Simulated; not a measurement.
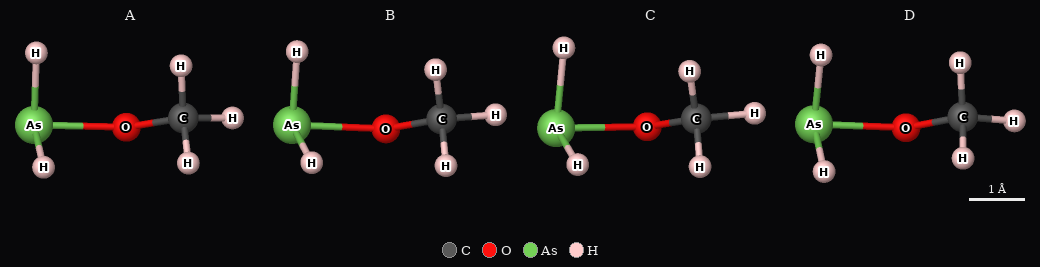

4 geometries from one relaxation of CH$_{5}$AsO, in shuffled order. The picture is a ball-and-stick view, seen at a tilt.

The run was meant to prepare an end point of a later path (inversion) calculation, from a guessed geometry; whether the relaxed structure still is that end point isn't judged here.

All numbers below come from an electronic-structure code, RKS PBE0/def2-SVP. Set-up: no spin polarisation; force threshold 0.015 eV/Å; at most 40 steps.

Order the frames from highest to lowest energy.

Answer. C, B, A, D. They are steps 0, 1, 2, 6, at +0.370 eV, +0.069 eV, +0.028 eV relative to the last. The energy falls by 0.370 eV in 6 geometry steps. The largest force component goes from 3.1 to 0.009 eV/Å. The atom that moves furthest after the best rigid fit is an H atom (0.32 Å). By element the largest moves are H 0.32 Å, O 0.13 Å, C 0.12 Å, As 0.09 Å. Among the contacts that change: C–H 1.185 → 1.102 Å, As–H 1.619 → 1.541 Å, As–O 1.838 → 1.791 Å, C–H 1.074 → 1.108 Å. Among the angles between lasting bonds that change: C–O–As 106.7° → 119.3°, O–C–H 116.3° → 112.2°, O–As–H 94.1° → 97.6°. The run took 26 s on 1 thread of Arm Neoverse V1 (shared host), peak memory 0.17 GiB.
